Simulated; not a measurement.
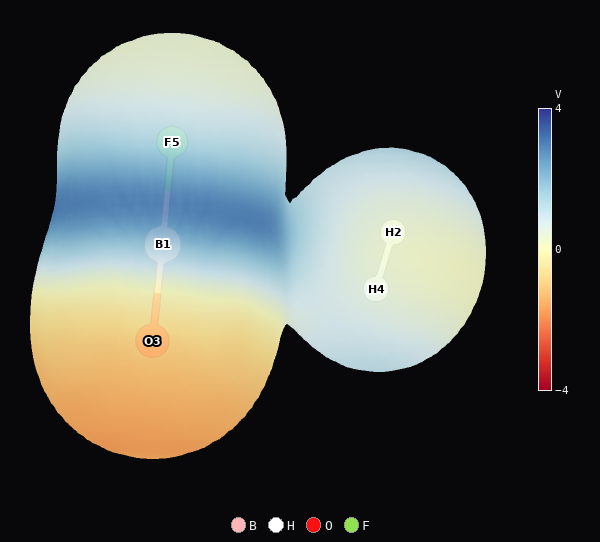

Figure 1: BFO···H2. The molecular electrostatic potential painted on the density surface at 0.004 e/bohr³, seen at a tilt; red is negative and blue positive.

The product side of a reaction path; geometry: PBE0-D4/def2-TZVP.

Method: RKS PBE0-D4/def2-TZVPP.

```csv
atom,x (Å),y (Å),z (Å)
B,-0.5138,0.0888,1.0231
H,0.8063,0.1769,-1.6654
O,-0.5163,-1.0965,1.2477
H,0.7415,-0.5200,-1.4023
F,-0.5178,1.3507,0.7969
```

Question: Describe the electrostatic potential map.

Answer: The most negative region (about −1.7 V) lies over O3, the most positive (about +3.0 V) over B1. O3 is a likely acceptor of a hydrogen bond.

The PBE0-D4/def2-TZVPP run behind this (5 atoms in its input) took 0.75 s of wall time on 2 threads of Arm Neoverse V1. The host was shared, so the time is rough. The program was a development build.
